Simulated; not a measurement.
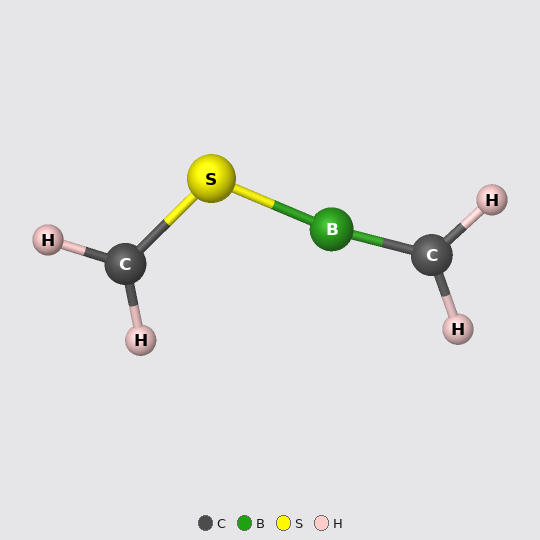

The species has charge +1 and is a spin singlet. The computed structure is the end point of a PBE-D4/def2-SVP optimisation. No frequency run is at hand to confirm it as a minimum. Method: RKS PBE-D4/def2-SVP.

> Give the dispersion correction at this level.

−12.9 kJ/mol.

The run behind this (8 atoms in its input) needed 21 s on 2 threads of Arm Neoverse V1. The host was shared, so the time is rough. The program was a development build.
